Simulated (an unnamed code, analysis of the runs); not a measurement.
# Scatterers in a linear Na chain, part 4 of 6

Aim: how strongly do single defects scatter electrons in this chain?

unnamed code; DFT LDA, plane waves, PAW; relaxation of a chain's period (the session's first sound run).

So far, conductance of the junction (G₀): step 5 (transmission, 13 atoms, spin none) 0.999.

**7. Relaxation of the scattering region, 14 atoms, spin none, defect HH set into the chain**

This step: DFT LDA, plane waves, PAW; relaxation of a junction in a chain, ends held (unnamed code).

System of this step: linear Na chain, HH set into the chain. The cell holds 14 atoms: 12 Na and 2 H. Its edges and angles: a = 7.500 Å, b = 7.500 Å, c = 40.622 Å, α = 90.0°, β = 90.0°, γ = 90.0°. Regions: held atoms, 7 atoms (7 Na); free atoms, 7 atoms (5 Na and 2 H). Vacuum lies along a and b. The structure's axis is c.

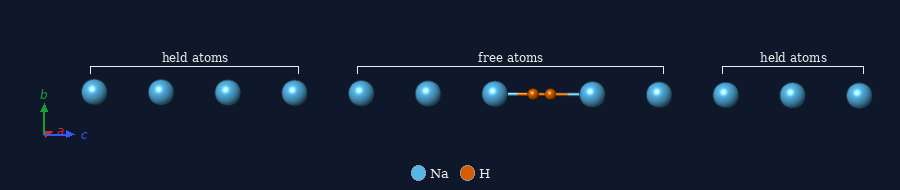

The cell of this step (sodium blue, hydrogen orange).

7 atoms at the defect are free to relax, while 7 stay where the perfect chain has them, so that the ends still repeat as a lead.

Contents of input.yaml:

```yaml
crystal:
  lattice:
    - [7.5, 0.0, 0.0]
    - [0.0, 7.5, 0.0]
    - [0.0, 0.0, 40.6222365149]
  atoms:
    - { symbol: Na, position: [0.5, 0.5, 0.0] }
    - { symbol: Na, position: [0.5, 0.5, 0.080245123] }
    - { symbol: Na, position: [0.5, 0.5, 0.160490247] }
    - { symbol: Na, position: [0.5, 0.5, 0.24073537] }
    - { symbol: Na, position: [0.5, 0.5, 0.320980493] }
    - { symbol: Na, position: [0.5, 0.5, 0.401225616] }
    - { symbol: Na, position: [0.5, 0.5, 0.48147074] }
    - { symbol: Na, position: [0.5, 0.5, 0.598774384] }
    - { symbol: Na, position: [0.5, 0.5, 0.679019507] }
    - { symbol: Na, position: [0.5, 0.5, 0.75926463] }
    - { symbol: Na, position: [0.5, 0.5, 0.839509753] }
    - { symbol: Na, position: [0.5, 0.5, 0.919754877] }
    - { symbol: H, position: [0.5, 0.5, 0.527541566] }
    - { symbol: H, position: [0.5, 0.5, 0.548466066] }
kpoints:
  mp_grid: { grid: [1, 1, 2] }
scf:
  occupations: { method: fermi_dirac, width: 0.05 }
hamiltonian:
  xc: lda
relax:
  constraints: [{ sites: [0, 1, 2, 3, 9, 10, 11] }]
  f_tol: 0.03
  max_steps: 40
```

Command:

```console
$ dft run input.yaml --threads 4 --pin off --max-ram 8192MiB --backend cpu --events-out ev --progress --plain --runs-dir out
```

Numbers of over 12 decimals in the logs are rounded to 6 here.

Log:

```text
[...]
Crystal: 14 atoms, lattice volume = 2285.001 Å³
Basis set: ecut = 420 eV, 44703 PW (Γ)
Bands: 69, of which v1, the nominal top of the filled ones, is band 55 counted from 1 (54 counted from 0)
Symmetry: 8 space group operations
[...]
k-points: 2
[...]
SCF iter   1: F=—  HF=-17623.337816 eV  |F-HF|=—  |Δ(HF+E_count)|=         —  Δρ=3.38e-3  dr2=4.35e0  ethr=1.77e-3  ⟨swp⟩=14.0  Hψ=712  notcnv=0  defer=1
[...]
SCF iter   6: F=-17623.051743 eV  HF=-17623.051750 eV  |F-HF|=7.03e-6  |Δ(HF+E_count)|=   1.45e-5  Δρ=2.03e-5  dr2=1.49e-5  ethr=2.05e-8  ⟨swp⟩=4.5  Hψ=489  notcnv=0
SCF 1 converged in 6 iterations: F = -17623.051743 eV  dr2 = 1.49e-5
[...]
relax step   1: F+E_penalty+E_count = -17623.05174335 eV  Δ(F+E_penalty+E_count) = +0.000e0 eV  max|allowed force component| = 1.540e0 eV/Å  Δτ_max = 0.0000 Å  (6 SCF iters, dr2 threshold 2.25e-5 eV, accepted)
[...]
SCF iter   3: F=-17623.239222 eV  HF=-17623.239263 eV  |F-HF|=4.14e-5  |Δ(HF+E_count)|=   7.95e-5  Δρ=4.66e-5  dr2=9.92e-5  ethr=9.09e-8  ⟨swp⟩=4.0  Hψ=595  notcnv=0
SCF 2 converged in 3 iterations: F = -17623.239222 eV  dr2 = 9.92e-5
relax step   2: F+E_penalty+E_count = -17623.23922176 eV  Δ(F+E_penalty+E_count) = -1.875e-1 eV  max|allowed force component| = 5.396e-1 eV/Å  Δτ_max = 0.1580 Å  (3 SCF iters, dr2 threshold 1.00e-4 eV, accepted)
SCF iter   1: F=—  HF=-17623.306483 eV  |F-HF|=—  |Δ(HF+E_count)|=         —  Δρ=5.12e-4  dr2=1.34e-2  ethr=2.03e-4  ⟨swp⟩=7.5  Hψ=419  notcnv=0  defer=4
[...]
SCF iter   5: F=-17623.305321 eV  HF=-17623.305322 eV  |F-HF|=1.14e-6  |Δ(HF+E_count)|=   9.69e-6  Δρ=3.95e-6  dr2=1.79e-6  ethr=1.65e-8  ⟨swp⟩=4.5  Hψ=383  notcnv=0
SCF 3 converged in 5 iterations: F = -17623.305321 eV  dr2 = 1.79e-6
[...]
relax step   3: F+E_penalty+E_count = -17623.30532112 eV  Δ(F+E_penalty+E_count) = -6.610e-2 eV  max|allowed force component| = 4.695e-1 eV/Å  Δτ_max = 0.1351 Å  (5 SCF iters, dr2 threshold 1.82e-5 eV, accepted)
[...]
relax step   4: F+E_penalty+E_count = -17623.33338596 eV  Δ(F+E_penalty+E_count) = -2.806e-2 eV  max|allowed force component| = 7.648e-2 eV/Å  Δτ_max = 0.1246 Å  (4 SCF iters, dr2 threshold 2.71e-5 eV, accepted)
SCF iter   1: F=—  HF=-17623.340140 eV  |F-HF|=—  |Δ(HF+E_count)|=         —  Δρ=4.50e-4  dr2=6.34e-3  ethr=5.38e-5  ⟨swp⟩=6.0  Hψ=377  notcnv=0  defer=4
[...]
SCF iter   6: F=-17623.338793 eV  HF=-17623.338793 eV  |F-HF|=1.20e-8  |Δ(HF+E_count)|=   6.85e-9  Δρ=9.04e-7  dr2=1.50e-8  ethr=9.09e-11  ⟨swp⟩=5.0  Hψ=392  notcnv=0
SCF 5 converged in 6 iterations: F = -17623.338793 eV  dr2 = 1.50e-8
relax step   5: F+E_penalty+E_count = -17623.33879294 eV  Δ(F+E_penalty+E_count) = -5.407e-3 eV  max|allowed force component| = 1.966e-2 eV/Å  Δτ_max = 0.0599 Å  (6 SCF iters, accepted)
NSCF: frozen V_eff on 2 k-points
the band table was solved once a step of the walk had ended and its energy, with any forces and stress, was formed, with the checks that follow a solve (868 applications of the Hamiltonian). They found nothing against the state; the energy, forces and stress were not computed again (output.eigenvalues in the input reference)
SCF converged after 6 iterations
Free energy (F): -17623.338793 eV
[...]
Internal energy: -17623.285797 eV  (E = F + TS)
E sigma→0 (E₀):  -17623.312295 eV
Entropy (-TS):   -0.052996 eV (-3.785 meV/atom)
Fermi energy:    -2.274823 eV
[...]
--- Forces (eV/Å), atoms counted from 1 ---
  atom   1  Na     0.00000000     0.00000000    -0.04091277
  atom   2  Na     0.00000000     0.00000000     0.04315049
  atom   3  Na    -0.00000000     0.00000000    -0.05235938
  atom   4  Na    -0.00000000     0.00000000    -0.06121001
  atom   5  Na    -0.00000000     0.00000000    -0.00393255
  atom   6  Na     0.00000000     0.00000000    -0.00066457
  atom   7  Na    -0.00000000     0.00000000    -0.01646573
  atom   8  Na     0.00000000     0.00000000     0.00483158
  atom   9  Na    -0.00000000     0.00000000     0.00408208
  atom  10  Na     0.00000000     0.00000000     0.12857289
  atom  11  Na     0.00000000     0.00000000    -0.05824477
  atom  12  Na     0.00000000     0.00000000     0.04511466
  atom  13  H      0.00000000     0.00000000     0.01965554
  atom  14  H      0.00000000     0.00000000    -0.01163280
  max |Σ_I F_I| component: 1.54e-5 eV/Å
--- Band table (eV) ---
  k-point 0: bands = [... 51 lower, -3.0085, -2.8889, -2.6290, -2.4567, -2.0770, -1.8516, -1.3363, -1.0994, ... 10 higher]
  k-point 1: bands = [... 51 lower, -3.0395, -2.8402, -2.6976, -2.3641, -2.1886, -1.7225, -1.4905, -0.9206, ... 10 higher]
--- Relaxed structure (5 steps of the walk, 5 accepted, 0 SCFs on fresh bases) ---
  F+E_penalty+E_count = -17623.33879294 eV   max|allowed force component| = 1.966e-2 eV/Å
  atoms:
    - { symbol: Na, position: [0.5, 0.5, 0.0] }
    - { symbol: Na, position: [0.5, 0.5, 0.080245123] }
    - { symbol: Na, position: [0.5, 0.5, 0.160490247] }
    - { symbol: Na, position: [0.5, 0.5, 0.24073537] }
    - { symbol: Na, position: [0.5, 0.5, 0.316583] }
    - { symbol: Na, position: [0.5, 0.5, 0.395257] }
    - { symbol: Na, position: [0.5, 0.5, 0.469712] }
    - { symbol: Na, position: [0.5, 0.5, 0.606275] }
    - { symbol: Na, position: [0.5, 0.5, 0.680720] }
    - { symbol: Na, position: [0.5, 0.5, 0.75926463] }
    - { symbol: Na, position: [0.5, 0.5, 0.839509753] }
    - { symbol: Na, position: [0.5, 0.5, 0.919754877] }
    - { symbol: H, position: [0.5, 0.5, 0.528081] }
    - { symbol: H, position: [0.5, 0.5, 0.547498] }
```

Wall time 14 s (4 threads of Intel Xeon Platinum 8488C (Sapphire Rapids), shared host); peak memory 1.8 GiB.

Step by step:

| step | energy less that of the first step (eV) | largest force component (eV/Å) |
| --- | --- | --- |
| 1 | 0.0000 | 1.5397 |
| 2 | -0.1875 | 0.5396 |
| 3 | -0.2536 | 0.4695 |
| 4 | -0.2816 | 0.0765 |
| 5 | -0.2870 | 0.0197 |

Forces are held to the 8 operations that the run works with; a distortion that breaks them can't arise in this run.

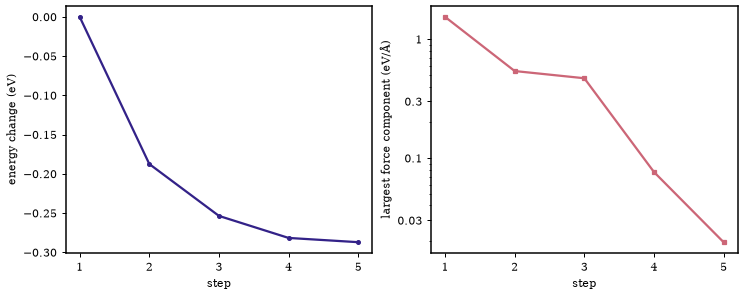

Energy and largest force along the relaxation.

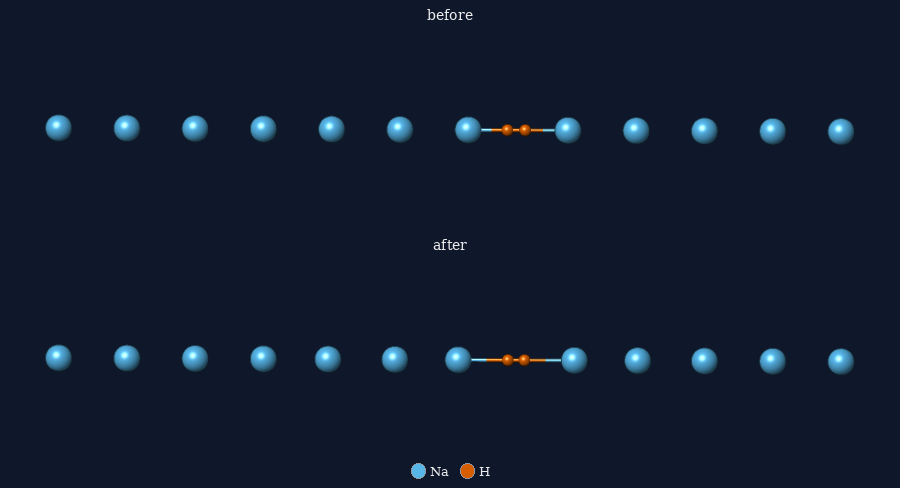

The structure before and after the relaxation, drawn at the same scale.

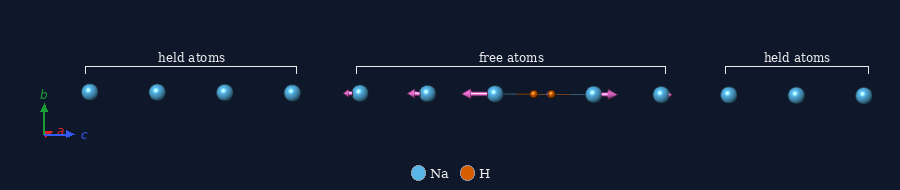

Displacements in the relaxation, exaggerated; the longest in the cell stands for 0.48 Å.

The atoms that moved most (Å):

| atom | dx | dy | dz | length |
| --- | --- | --- | --- | --- |
| Na7 | 0.000 | 0.000 | -0.478 | 0.478 |
| Na8 | 0.000 | 0.000 | 0.305 | 0.305 |
| Na6 | 0.000 | 0.000 | -0.242 | 0.242 |
| Na5 | 0.000 | 0.000 | -0.179 | 0.179 |
| Na9 | 0.000 | 0.000 | 0.069 | 0.069 |
| H14 | 0.000 | 0.000 | -0.039 | 0.039 |
| H13 | 0.000 | 0.000 | 0.022 | 0.022 |

The relaxed structure:

```cif
data_structure
_symmetry_space_group_name_H-M 'P 1'
_symmetry_Int_Tables_number 1
_cell_length_a 7.5000
_cell_length_b 7.5000
_cell_length_c 40.6222
_cell_angle_alpha 90.000
_cell_angle_beta 90.000
_cell_angle_gamma 90.000
_cell_volume 2285.00
loop_
_atom_site_label
_atom_site_type_symbol
_atom_site_fract_x
_atom_site_fract_y
_atom_site_fract_z
_atom_site_occupancy
Na1 Na 0.50000 0.50000 0.00000 1
Na2 Na 0.50000 0.50000 0.08025 1
Na3 Na 0.50000 0.50000 0.16049 1
Na4 Na 0.50000 0.50000 0.24074 1
Na5 Na 0.50000 0.50000 0.31658 1
Na6 Na 0.50000 0.50000 0.39526 1
Na7 Na 0.50000 0.50000 0.46971 1
Na8 Na 0.50000 0.50000 0.60627 1
Na9 Na 0.50000 0.50000 0.68072 1
Na10 Na 0.50000 0.50000 0.75926 1
Na11 Na 0.50000 0.50000 0.83951 1
Na12 Na 0.50000 0.50000 0.91975 1
H13 H 0.50000 0.50000 0.52808 1
H14 H 0.50000 0.50000 0.54750 1
```

Numbers from this step:

| Property | Result |
| --- | --- |
| energy at zero smearing | -17623.3123 eV |

The largest force component on a free atom ends at 0.020 eV/Å, under the limit of 0.03. The first H ends nearest to H at 0.79 Å. 1 atom of the wire itself, hydrogen apart, moved by over 0.45 Å, up to 0.48 Å.

**8. Transmission, 14 atoms, spin none**

This step: DFT LDA, plane waves, PAW; transmission of a junction in a chain (unnamed code).

The transmission is computed for this geometry in the same way.

Contents of input.yaml:

```yaml
crystal:
  lattice:
    - [7.5, 0.0, 0.0]
    - [0.0, 7.5, 0.0]
    - [0.0, 0.0, 40.6222365149]
  atoms:
    - { symbol: Na, position: [0.5, 0.5, 0.0] }
    - { symbol: Na, position: [0.5, 0.5, 0.080245123] }
    - { symbol: Na, position: [0.5, 0.5, 0.160490247] }
    - { symbol: Na, position: [0.5, 0.5, 0.24073537] }
    - { symbol: Na, position: [0.5, 0.5, 0.316582746] }
    - { symbol: Na, position: [0.5, 0.5, 0.3952566982] }
    - { symbol: Na, position: [0.5, 0.5, 0.469711828] }
    - { symbol: Na, position: [0.5, 0.5, 0.6062748617] }
    - { symbol: Na, position: [0.5, 0.5, 0.6807196792] }
    - { symbol: Na, position: [0.5, 0.5, 0.75926463] }
    - { symbol: Na, position: [0.5, 0.5, 0.839509753] }
    - { symbol: Na, position: [0.5, 0.5, 0.919754877] }
    - { symbol: H, position: [0.5, 0.5, 0.5280806646] }
    - { symbol: H, position: [0.5, 0.5, 0.547498048] }
kpoints:
  mp_grid: { grid: [1, 1, 3] }
scf:
  occupations: { method: fermi_dirac, width: 0.05 }
hamiltonian:
  xc: lda
output:
  transmission:
    e_range: [-2, 2]
    de: 0.035
    kmesh: [1, 1]
    reduced_basis: true
    leads: [[11, 0]]
  dos: { projected: true, e_range: [-4, 3] }
  write_potential: true
  write_density: true
  volumetric_format: npy
```

Log:

```text
[...]
Crystal: 14 atoms, lattice volume = 2285.001 Å³
Basis set: ecut = 420 eV, 44703 PW (Γ)
Bands: 69, of which v1, the nominal top of the filled ones, is band 55 counted from 1 (54 counted from 0)
Symmetry: 8 space group operations
[...]
k-points: 2 of 3 (time reversal used)
[...]
SCF iter   1: F=—  HF=-17623.454229 eV  |F-HF|=—  |Δ(HF+E_count)|=         —  Δρ=3.14e-3  dr2=6.64e-1  ethr=1.77e-3  ⟨swp⟩=9.5  Hψ=620  notcnv=0
[...]
SCF iter   8: F=-17623.340724 eV  HF=-17623.340724 eV  |F-HF|=8.13e-9  |Δ(HF+E_count)|=   1.04e-8  Δρ=4.44e-7  dr2=1.65e-8  ethr=9.09e-11  ⟨swp⟩=61.5  Hψ=913  notcnv=0
SCF 1 converged in 8 iterations: F = -17623.340724 eV  dr2 = 1.65e-8
[...]
transmission: 51 of 306 steps passed
transmission: 102 of 306 steps passed
[...]
transmission: 306 of 306 steps passed
SCF converged after 8 iterations
Free energy (F): -17623.340724 eV
[...]
Internal energy: -17623.292623 eV  (E = F + TS)
E sigma→0 (E₀):  -17623.316674 eV
Entropy (-TS):   -0.048102 eV (-3.436 meV/atom)
Fermi energy:    -2.273276 eV
[...]
--- Band table (eV) ---
  k-point 0: bands = [... 51 lower, -3.0085, -2.8888, -2.6290, -2.4565, -2.0767, -1.8511, -1.3360, -1.0988, ... 10 higher]
  k-point 1: bands = [... 51 lower, -3.0320, -2.8533, -2.6806, -2.3896, -2.1590, -1.7571, -1.4511, -0.9692, ... 10 higher]
--- Transmission ---
  basis      : 497 plane waves across, 51 finite elements along
  points     : 1, standing for a mesh of 1 x 1
[...]
filled         : 3.7 meV over the level at which it is neutral
    channels       : 1.000000e0 a spin
[...]
junction   : crystal 0 to crystal 0, 1.63 to 38.99 Å
    transmission   : 3.069049e-1 a spin
[...]
conductance    : 4.1873e13 S/m² at 300 K (4.1848e13 on every other energy)
[...]
resistance     : 1.6622e-2 Ω µm² beyond half of each lead's own
```

Run time: 19 s. Hardware: 4 threads; peak memory 1.8 GiB; 69 s of CPU time.

Numbers from this step:

- energy at zero smearing: -17623.3167 eV
- transmission at the energy nearest the Fermi level, one spin: 0.3069
- step of the lead's Hamiltonian: 4 meV
- conductance of the junction: 0.3040 G₀

The transmission, one spin by energy, zero at the Fermi level:

| energy (eV) | transmission, one spin |
| --- | --- |
| -2.0000 | 0 |
| -1.7550 | 0 |
| -1.5100 | 0 |
| -1.2650 | 0 |
| -0.9850 | 0 |
| -0.8800 | 0.170 |
| -0.7400 | 0.118 |
| -0.4950 | 0.195 |
| -0.2500 | 0.231 |
| -0.0050 | 0.307 |
| 0.2400 | 0.269 |
| 0.4850 | 0.273 |
| 0.7650 | 0.335 |
| 1.0100 | 0.361 |
| 1.2550 | 0.386 |
| 1.5000 | 0.432 |
| 1.7450 | 0.461 |

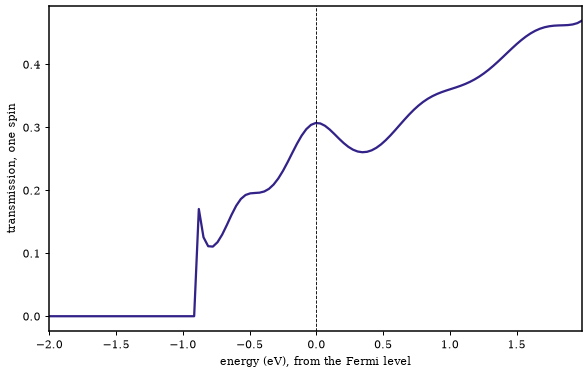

Transmission, one spin against energy.

Open channels of the lead, one spin against energy, zero at the Fermi level:

| energy (eV) | open channels of the lead, one spin |
| --- | --- |
| -0.985 | 0 |
| -0.810 | 1 |
| -0.600 | 1 |
| -0.390 | 1 |
| -0.215 | 1 |
| -0.005 | 1 |
| 0.205 | 1 |
| 0.415 | 1 |
| 0.590 | 1 |
| 0.800 | 1 |
| 1.010 | 1 |
| 1.185 | 1 |
| 1.395 | 1 |
| 1.605 | 1 |
| 1.815 | 1 |

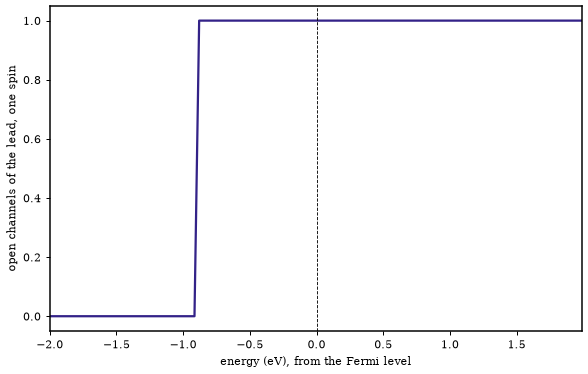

Open channels of the lead, one spin against energy.

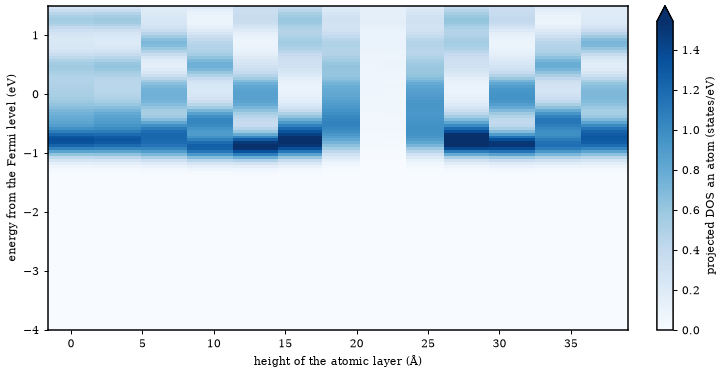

Projected DOS an atom over height of the atomic layer and energy from the Fermi level. Layers: Na Na Na Na Na Na Na H H Na Na Na Na Na (hydrogen named only where alone); broadened by a Gaussian of 0.15 eV, since few k-points sample the long cell.

The conductance is 0.304 G₀, with 1 channel a spin open in the lead. The lead's Hamiltonian steps by 4.0 meV, which the program lets pass, though it counts in the error estimate.

**9. Landauer integrals, 14 atoms**

This step: Landauer integrals over the computed T(E), interpolated linearly between its energies (analysis of the runs above).

This step gave:

```yaml
conductance_at_300_k_interpolated_from_t_e: 0.3037 G₀
thermopower_at_300_k: -0.7326 μV/K
lorenz_number_over_l0: 0.9711
```

T(E) held rigid; rough near sharp steps of T(E). The conductance at 300 K by shift of the leads' level:

| shift of the leads' level (eV) | conductance at 300 K (G₀) |
| --- | --- |
| -1.00 | 0.00315 |
| -0.85 | 0.114 |
| -0.70 | 0.134 |
| -0.55 | 0.186 |
| -0.40 | 0.199 |
| -0.20 | 0.251 |
| -0.05 | 0.299 |
| 0.10 | 0.295 |
| 0.25 | 0.269 |
| 0.40 | 0.264 |
| 0.55 | 0.287 |
| 0.70 | 0.321 |
| 0.85 | 0.347 |
| 1.05 | 0.364 |
| 1.20 | 0.379 |
| 1.35 | 0.403 |
| 1.50 | 0.432 |
| 1.65 | 0.454 |

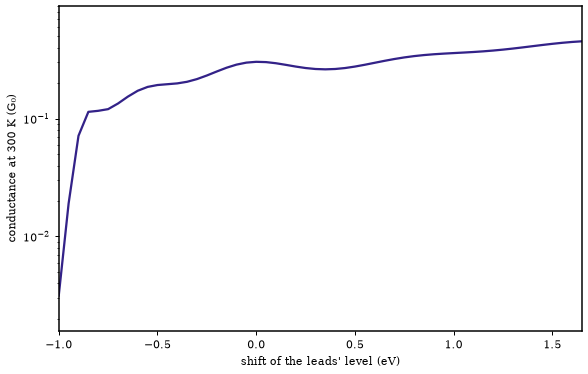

Conductance at 300 K against shift of the leads' level.

T(E) held rigid; rough near sharp steps of T(E). Thermopower at 300 K against shift of the leads' level:

| shift of the leads' level (eV) | thermopower at 300 K (μV/K) |
| --- | --- |
| -1.00 | -406 |
| -0.75 | -11.5 |
| -0.50 | -3.79 |
| -0.25 | -10.9 |
| 0.00 | -0.733 |
| 0.25 | 3.51 |
| 0.50 | -4.70 |
| 0.75 | -4.15 |
| 1.00 | -1.51 |
| 1.25 | -2.86 |
| 1.50 | -3.09 |

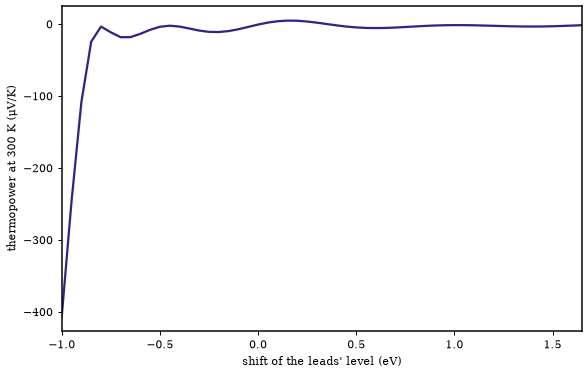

Thermopower at 300 K against shift of the leads' level.

The two levels move by half the bias each and T(E) is held rigid. Table of current from the zero-bias T(E) by bias:

| bias (V) | current from the zero-bias T(E) (μA) |
| --- | --- |
| 0.000 | 0 |
| 0.100 | 2.34 |
| 0.200 | 4.64 |
| 0.300 | 6.85 |
| 0.400 | 8.95 |
| 0.500 | 10.9 |
| 0.600 | 12.8 |
| 0.700 | 14.7 |
| 0.800 | 16.5 |
| 0.900 | 18.3 |
| 1.000 | 20.1 |
| 1.100 | 21.9 |
| 1.200 | 23.7 |
| 1.300 | 25.6 |
| 1.400 | 27.3 |
| 1.500 | 29.1 |
| 1.600 | 30.8 |
| 1.700 | 32.6 |
| 1.800 | 34.4 |
| 1.900 | 35.9 |
| 2.000 | 37.3 |

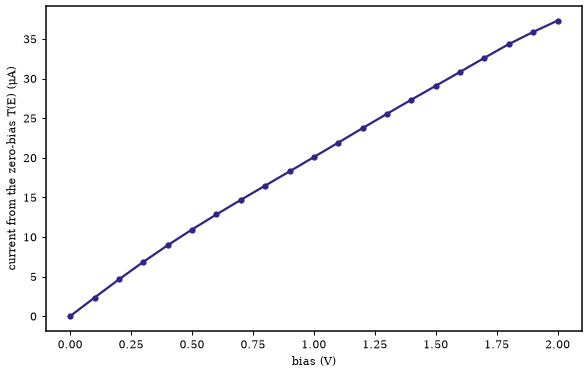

Current from the zero-bias T(E) against bias.

The thermopower is -0.733 μV/K. The Lorenz ratio is 0.97, where the Wiedemann-Franz law gives 1. Moving the level by up to 0.1 eV either way gives -7.2 to 3.9 μV/K.

(Part 4 of 6 ends here.)

[Logs are printed without paths, hosts, clocks, repeated set-up lines and the standing remarks that a program may print on its own settings, such as how far it seeks lower states.]

[Hosts, paths, dates, database ids (printed as entryN), source tags and the programs' standing remarks are cut or masked in the printed files.]
